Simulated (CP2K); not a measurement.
# SiCl (SMILES [Si]Cl) at PM3

Aim: the vertical doublet–quartet gap of SiCl at PM3, from 2 runs. 

The calculation is run with CP2K 2026.2.

9 further runs of the same task are left out: 8 that didn't finish, 1 set aside as unsound or not needed. Runs told in other sessions of the task aren't counted.

### 1 The structure to begin with

The species is SiCl (2 atoms), meant as a doublet with charge 0. SMILES: `[Si]Cl`. The coordinates come from a PBE0-D4/def2-TZVP relaxation.

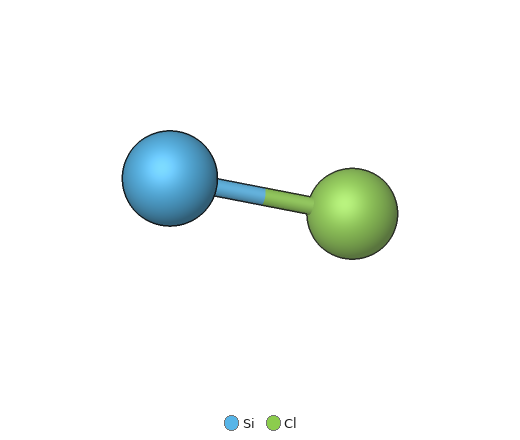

Viewed from a chosen angle; silicon blue, chlorine green.

### 2 The energy at PM3

The input, molecule.pdb:

```
HETATM    1 Si   MOL A   1       0.882  -0.294   0.452  1.00  0.00          SI
HETATM    2 Cl   MOL A   1      -0.882   0.294  -0.452  1.00  0.00          CL
END
```

The input, mol.inp:

```
&GLOBAL
   PROJECT_NAME mol
   RUN_TYPE ENERGY
   PRINT_LEVEL MEDIUM
&END GLOBAL

&FORCE_EVAL
   METHOD QS
   &DFT
      CHARGE 0
      MULTIPLICITY 2
      SPIN_POLARIZED T
      ! Quickstep
      &QS
         METHOD PM3
         EPS_DEFAULT 1.0E-10
         &SE
            &COULOMB
               CUTOFF [angstrom] 50
               RC_RANGE [angstrom] 0
            &END COULOMB
            &EXCHANGE
               CUTOFF [angstrom] 50
               RC_RANGE [angstrom] 0
            &END EXCHANGE
         &END SE
      &END QS
      &POISSON
         PERIODIC NONE
         POISSON_SOLVER ANALYTIC
      &END POISSON
      &SCF
         SCF_GUESS ATOMIC
         EPS_SCF 1.0E-06
         MAX_SCF 150
         ADDED_MOS 4
         &DIAGONALIZATION
            ALGORITHM STANDARD
         &END DIAGONALIZATION
         &MIXING
            METHOD DIRECT_P_MIXING
            ALPHA 0.4
         &END MIXING
      &END SCF
      &PRINT
         &MOMENTS
            PERIODIC F
            REFERENCE COM
            MAX_MOMENT 1
         &END MOMENTS
         &MO ON
            ENERGIES T
            OCCUPATION_NUMBERS T
            NDIGITS 6
            &EACH
               QS_SCF 0
            &END EACH
            ADD_LAST NUMERIC
         &END MO
         &HIRSHFELD OFF
         &END HIRSHFELD
      &END PRINT
   &END DFT
   ! structure
   &SUBSYS
      &CELL
         ABC [angstrom] 11.8 10.6 10.9
         PERIODIC NONE
      &END CELL
      &TOPOLOGY
         COORD_FILE_NAME molecule.pdb
         COORD_FILE_FORMAT PDB
         CONN_FILE_FORMAT OFF
         &CENTER_COORDINATES
         &END CENTER_COORDINATES
      &END TOPOLOGY
   &END SUBSYS
&END FORCE_EVAL
```

Launch:

```sh
OMP_NUM_THREADS=1 cp2k.psmp -i mol.inp > mol.out 2>&1
```

The log of the run:

```text
CP2K| version string:                                       CP2K version 2026.2
[...]
 GLOBAL| Method name                                                        CP2K
[...]
 GLOBAL| Run type                                                         ENERGY
[...]
 *** WARNING in qs_environment.F:2191 :: More ADDED_MOs requested for beta ***
 *** spin than available.                                                  ***
 *** WARNING in qs_environment.F:2210 :: More added MOs requested than     ***
 *** available. The full set of unoccupied MOs will be used. Use           ***
 *** 'ADDED_MOS -1' to always use all available MOs and to get rid of this ***
[...]
                             - Atoms:                                          2
[...]
                             - Spherical basis functions:                      8
[...]
 Number of electrons:                                                          6
[...]
     1 P_Mix/Diag. 0.40E+00    0.0     0.47374118       -13.1083406347 -1.31E+01
[...]
    16 DIIS/Diag.  0.70E-07    0.0     0.00000018       -14.2450160725 -5.59E-12
  *** SCF run converged in    16 steps ***
  Core-core repulsion energy [eV]:                            147.54774760864447
  Core Hamiltonian energy [eV]:                              -585.30878876579413
  Two-electron integral energy [eV]:                          100.26888153375633
  Electronic energy [eV]:                                    -535.17434799891601
  Total energy [eV]:                                         -387.62660039027145
  Atomic reference energy [eV]:                               388.94052216840737
  Heat of formation [kcal/mol]:                                30.29975841272151
[...]
 SE_DIPOLE| Moment [Debye]         -1.04077420       0.34692473      -0.53336728
 SE_DIPOLE| Derivative [a.u.]       0.00000000       0.00000000       0.00000000
 ENERGY| Total FORCE_EVAL ( QS ) energy [hartree]            -14.245016072450754
[...]
```

Wall time 0.18 s (1 thread of Arm Neoverse V2, shared host).

### 3 The quartet

molecule.pdb is that of step 2.

The input, gas.inp:

```
&FORCE_EVAL
 METHOD QUICKSTEP
 &DFT
  CHARGE 0
  MULTIPLICITY 4
  UNRESTRICTED_KOHN_SHAM T
  &QS
   METHOD PM3
   EPS_DEFAULT 1.0E-10
   &SE
    &COULOMB
     CUTOFF [angstrom] 50
     RC_RANGE [angstrom] 0
    &END
    &EXCHANGE
     CUTOFF [angstrom] 50
     RC_RANGE [angstrom] 0
    &END
   &END
  &END
  &POISSON
   PERIODIC NONE
   POISSON_SOLVER ANALYTIC
  &END
  &SCF
   SCF_GUESS ATOMIC
   EPS_SCF 1.0E-06
   MAX_SCF 150
   ADDED_MOS 4
   &DIAGONALIZATION
    ALGORITHM STANDARD
   &END
   &MIXING
    METHOD DIRECT_P_MIXING
    ALPHA 0.4
   &END
  &END
  &PRINT
   &MOMENTS
    PERIODIC F
    REFERENCE COM
    MAX_MOMENT 1
   &END
   &MO ON
    ENERGIES T
    OCCUPATION_NUMBERS T
    NDIGITS 6
    &EACH
     QS_SCF 0
    &END
    ADD_LAST NUMERIC
   &END
   &HIRSHFELD OFF
   &END
  &END
 &END
 &SUBSYS
  &CELL
   ABC [angstrom] 11.8 10.6 10.9
   PERIODIC NONE
  &END
  &TOPOLOGY
   COORD_FILE_NAME molecule.pdb
   COORD_FILE_FORMAT PDB
   CONN_FILE_FORMAT OFF
   &CENTER_COORDINATES
   &END
  &END
 &END
&END
&GLOBAL
 PROJECT_NAME gas
 RUN_TYPE ENERGY
 PRINT_LEVEL MEDIUM
&END
```

Launch:

```sh
OMP_NUM_THREADS=1 cp2k.psmp -i gas.inp > gas.out 2>&1
```

The log of the run:

```text
CP2K| version string:                                       CP2K version 2026.2
[...]
 GLOBAL| Method name                                                        CP2K
[...]
 GLOBAL| Run type                                                         ENERGY
[...]
 *** WARNING in qs_environment.F:2210 :: More added MOs requested than     ***
 *** available. The full set of unoccupied MOs will be used. Use           ***
 *** 'ADDED_MOS -1' to always use all available MOs and to get rid of this ***
[...]
                             - Atoms:                                          2
[...]
                             - Spherical basis functions:                      8
[...]
 Number of electrons:                                                          7
[...]
     1 P_Mix/Diag. 0.40E+00    0.0     0.47374118       -13.1083406347 -1.31E+01
[...]
    16 DIIS/Diag.  0.86E-07    0.0     0.00000020       -14.2060893864 -3.84E-12
  *** SCF run converged in    16 steps ***
  Core-core repulsion energy [eV]:                            147.54774760864447
  Core Hamiltonian energy [eV]:                              -577.84369295950989
  Two-electron integral energy [eV]:                           87.45718791646168
  Electronic energy [eV]:                                    -534.11509900127896
  Total energy [eV]:                                         -386.56735139263458
  Atomic reference energy [eV]:                               388.94052216840737
  Heat of formation [kcal/mol]:                                54.72662252395314
[...]
 SE_DIPOLE| Moment [Debye]         -1.58217386       0.52739129      -0.81081926
 SE_DIPOLE| Derivative [a.u.]       0.00000000       0.00000000       0.00000000
 ENERGY| Total FORCE_EVAL ( QS ) energy [hartree]            -14.206089386354206
[...]
```

It took 0.18 s on 1 thread of Arm Neoverse V2, shared host.

### 4 What came out

Level: PM3.

| quantity | value |
| --- | --- |
| doublet: total energy | -14.24502 Eh |
| doublet: dipole moment | 1.22 D |
| doublet: HOMO energy (highest over α and β) | -7.03 eV |
| doublet: LUMO energy (lowest over α and β) | -2.55 eV |
| doublet: heat of formation | 30.3 kcal/mol |
| quartet: total energy | -14.20609 Eh |
| quartet: dipole moment | 1.85 D |
| quartet: HOMO energy (highest over α and β) | -8.22 eV |
| quartet: LUMO energy (lowest over α and β) | -3.54 eV |
| quartet: heat of formation | 54.7 kcal/mol |
| vertical energy of the quartet above the doublet | 1.059 eV |

**Reading.** At this shape the quartet lies 1.06 eV (102 kJ/mol) above the doublet.
